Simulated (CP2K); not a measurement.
**SiH3O4 (SMILES [O][Si](O)(O)O): GFN1-xTB**

What is the vertical doublet–quartet gap of SiH3O4 at GFN1-xTB? 

Program for the calculation: CP2K 2026.2.

4 further runs of the same task are left out: 3 that didn't finish, 1 set aside as unsound or not needed.

**1. The structure to begin with**

SiH3O4: 8 atoms, total charge 0, spin state doublet. SMILES: `[O][Si](O)(O)O`. The coordinates come from a PBE0-D4/def2-TZVP relaxation. This is one conformer, not always the lowest.

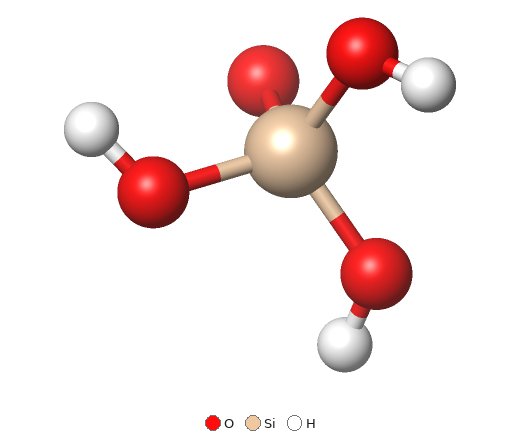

Viewed from a chosen angle; oxygen red, silicon light orange, hydrogen white.

**2. The energy at GFN1-xTB**

Input file molecule.pdb:

```
HETATM    1 O    MOL A   1      -1.418   0.248   1.193  1.00  0.00           O
HETATM    2 Si   MOL A   1      -0.196   0.059   0.091  1.00  0.00          SI
HETATM    3 O    MOL A   1       1.117  -0.067   1.050  1.00  0.00           O
HETATM    4 O    MOL A   1      -0.250   1.339  -0.903  1.00  0.00           O
HETATM    5 O    MOL A   1      -0.266  -1.264  -0.850  1.00  0.00           O
HETATM    6 H    MOL A   1       1.271   0.633   1.687  1.00  0.00           H
HETATM    7 H    MOL A   1      -0.094   1.173  -1.834  1.00  0.00           H
HETATM    8 H    MOL A   1      -0.165  -2.121  -0.434  1.00  0.00           H
END
```

Input file calc.inp:

```
&GLOBAL
    PROJECT_NAME calc
    RUN_TYPE ENERGY
    PRINT_LEVEL MEDIUM
&END
&FORCE_EVAL
    METHOD QUICKSTEP
    &DFT
        MULTIPLICITY 2
        UKS T
        &QS
            METHOD XTB
            EPS_DEFAULT 1.0E-10
            &XTB
                GFN_TYPE 1
                CHECK_ATOMIC_CHARGES F
            &END
        &END
        &POISSON
            PERIODIC NONE
            POISSON_SOLVER ANALYTIC
        &END
        &SCF
            SCF_GUESS ATOMIC
            EPS_SCF 1.0E-06
            MAX_SCF 40
            &OT
                MINIMIZER CG
                PRECONDITIONER FULL_SINGLE_INVERSE
            &END
            &OUTER_SCF
                EPS_SCF 1.0E-06
                MAX_SCF 10
            &END
        &END
        &PRINT
            &MOMENTS
                PERIODIC F
                REFERENCE COM
                MAX_MOMENT 1
            &END
            &MO_CUBES
                NLUMO 3
                NHOMO -1
                WRITE_CUBE F
            &END
            &HIRSHFELD OFF
            &END
        &END
    &END
    &SUBSYS
        &CELL
            ABC 12.7 13.5 13.5
            PERIODIC NONE
        &END
        &TOPOLOGY
            COORD_FILE_NAME molecule.pdb
            COORD_FILE_FORMAT PDB
            CONN_FILE_FORMAT OFF
            &CENTER_COORDINATES
            &END
        &END
    &END
&END
```

Launch:

```console
$ OMP_NUM_THREADS=1 cp2k.psmp calc.inp > calc.out
```

The log of the run:

```text
CP2K| version string:                                       CP2K version 2026.2
[...]
 GLOBAL| Method name                                                        CP2K
[...]
 GLOBAL| Run type                                                         ENERGY
[...]
                             - Atoms:                                          8
[...]
                             - Spherical basis functions:                     31
[...]
 Number of electrons:                                                         16
[...]
     1 OT CG       0.80E-01    0.0     0.17254212       -21.9046974132 -2.19E+01
[...]
    12 OT CG       0.37E+00    0.0     0.00000071       -22.3914972177 -1.87E-10
  *** SCF run converged in    12 steps ***
[...]
 TB_DIPOLE| Moment [Debye]          2.49774511      -0.60588056      -0.76836337
 TB_DIPOLE| Derivative [a.u.]       0.00000000       0.00000000       0.00000000
[...]
 ENERGY| Total FORCE_EVAL ( QS ) energy [hartree]            -22.391497217655008
[...]
```

It took 2.3 s on 1 thread of Arm Neoverse N1, shared host; peak memory 0.15 GiB.

**3. The quartet at the same level**

molecule.pdb is that of step 2.

Input file calc.inp:

```
&GLOBAL
  PROJECT calc
  RUN_TYPE ENERGY
  PRINT_LEVEL MEDIUM
&END GLOBAL
&FORCE_EVAL
  METHOD QS
  &DFT
    CHARGE 0
    MULTIPLICITY 4
    LSD T
    &QS
      METHOD XTB
      EPS_DEFAULT 1.0E-10
      &XTB
        GFN_TYPE 1
        CHECK_ATOMIC_CHARGES F
      &END XTB
    &END QS
    &POISSON
      PERIODIC NONE
      POISSON_SOLVER ANALYTIC
    &END POISSON
    &SCF
      SCF_GUESS ATOMIC
      EPS_SCF 1.0E-06
      MAX_SCF 40
      &OT ON
        MINIMIZER CG
        PRECONDITIONER FULL_SINGLE_INVERSE
      &END OT
      &OUTER_SCF
        EPS_SCF 1.0E-06
        MAX_SCF 10
      &END OUTER_SCF
    &END SCF
    # extra output
    &PRINT
      &MOMENTS
        PERIODIC F
        REFERENCE COM
        MAX_MOMENT 1
      &END MOMENTS
      &MO_CUBES
        NLUMO 3
        NHOMO -1
        WRITE_CUBE F
      &END MO_CUBES
      &HIRSHFELD OFF
      &END HIRSHFELD
    &END PRINT
  &END DFT
  &SUBSYS
    # box in angstrom
    &CELL
      ABC [angstrom] 12.7 13.5 13.5
      PERIODIC NONE
    &END CELL
    &TOPOLOGY
      COORD_FILE_NAME molecule.pdb
      COORD_FILE_FORMAT PDB
      CONN_FILE_FORMAT OFF
      &CENTER_COORDINATES
      &END CENTER_COORDINATES
    &END TOPOLOGY
  &END SUBSYS
&END FORCE_EVAL
```

Launch:

```console
$ OMP_NUM_THREADS=1 cp2k.psmp -i calc.inp -o calc.out
```

The log of the run:

```text
CP2K| version string:                                       CP2K version 2026.2
[...]
 GLOBAL| Method name                                                        CP2K
[...]
 GLOBAL| Run type                                                         ENERGY
[...]
                             - Atoms:                                          8
[...]
                             - Spherical basis functions:                     31
[...]
 Number of electrons:                                                         17
[...]
     1 OT CG       0.80E-01    0.0     0.12772433       -21.6697843622 -2.17E+01
[...]
     9 OT CG       0.15E+00    0.0     0.00000084       -22.0114282485 -9.71E-11
  *** SCF run converged in     9 steps ***
[...]
 TB_DIPOLE| Moment [Debye]          1.19342309      -0.34123237      -0.47443885
 TB_DIPOLE| Derivative [a.u.]       0.00000000       0.00000000       0.00000000
[...]
 ENERGY| Total FORCE_EVAL ( QS ) energy [hartree]            -22.011428248537630
[...]
```

Wall time 2.2 s (1 thread of Arm Neoverse N1, shared host); peak memory 0.15 GiB.

**4. What came out**

Level: GFN1-xTB.

| quantity | value |
| --- | --- |
| doublet: total energy | -22.39150 Eh |
| doublet: dipole moment (from atomic charges alone) | 2.68 D |
| doublet: HOMO energy (highest over α and β) | -13.37 eV |
| doublet: dispersion energy | -5.49 kJ/mol |
| quartet: total energy | -22.01143 Eh |
| quartet: dipole moment (from atomic charges alone) | 1.33 D |
| quartet: HOMO energy (highest over α and β) | -3.67 eV |
| quartet: dispersion energy | -5.49 kJ/mol |
| vertical energy of the quartet above the doublet | 10.342 eV |

What this shows: The method runs without spin polarisation, so open shells lack the exchange term that lowers high spin: such gaps come out too high and can have the wrong sign. At this shape the quartet lies 10.34 eV (998 kJ/mol) above the doublet. The dipole (doublet) comes from point charges on the atoms alone, without atomic dipoles, so it is partial. The dipole (quartet) comes from point charges on the atoms alone, without atomic dipoles, so it is partial.
